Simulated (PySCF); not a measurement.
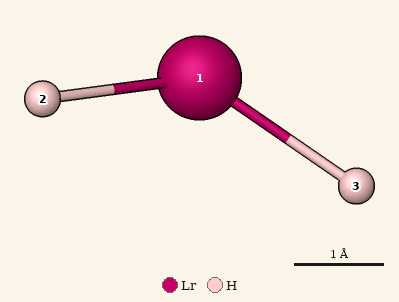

Starting structure of LrH$_{2}$ (charge +1). The picture is a ball-and-stick view, seen at a tilt.

Theory: RKS PBE0, Lr Stuttgart RSC 1997 with ECP60, H def2-SVP; non-relativistic Hamiltonian with scalar-relativistic core potentials; density fitting (PySCF).

The input:
```
mol = gto.M(atom='''
Lr     0.00000     0.00000    -0.00671
H      1.96610    -0.00000     0.87319
H     -1.96610     0.00000     0.87319''',
    basis={'Lr': 'Stuttgart RSC 1997', 'H': 'def2-SVP'},
    ecp={'Lr': 'Stuttgart RSC 1997'},
    charge=1, spin=0)
mf = dft.RKS(mol, xc='PBE0')
mf.grids.atom_grid = (50, 194)  # f atoms: at least (60, 302), unpruned
mf = mf.density_fit()  # Lr AutoAux, H def2-universal-JKFIT
mf.conv_tol = 1e-08; mf.max_cycle = 55
mf.kernel(dm0)
# quasi-Newton relaxation in Cartesian coordinates to a largest gradient under 0.00045 Eh/bohr, steps kept in the point group
```

Command:
```bash
OMP_NUM_THREADS=2 python run.py
```

Question: Predict the outcome.

Answer: The largest moves after the best rigid fit, 0.54 Å, are those of H2 and H3. By element the largest moves are H 0.54 Å, Lr 0.20 Å. Near-neighbour distances that change, for instance: Lr1–H2 2.154 → 1.865 Å. Bond angles that change, for instance: H2–Lr1–H3 131.8° → 101.1°. Over 5 geometry steps the energy falls by 20.0 kcal/mol. Largest force component: 1.7 eV/Å at the start, 0.003 eV/Å at the end.

History of the run:

```tsv
step	E − E(0), kcal/mol	largest force component, eV/Å
0	0.00	1.6968
1	-10.76	1.2925
2	-17.36	1.3119
3	-19.62	0.5721
4	-19.95	0.0162
5	-19.96	0.0030
```

Final geometry:

```xyz
3

Lr    0.0000    0.0000   -0.2103
H     1.4398    0.0000    0.9750
H    -1.4398    0.0000    0.9750
```

After the run, drawn alike:

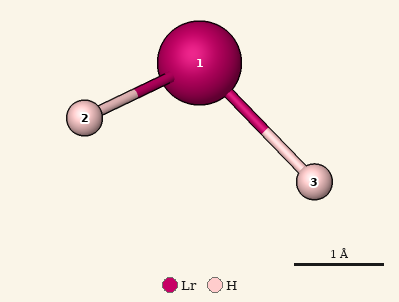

The PySCF run behind this (3 atoms in its input) took 14 s on 2 threads of Intel Xeon 6975P-C (Granite Rapids). The host was shared with other jobs, which can slow a run.
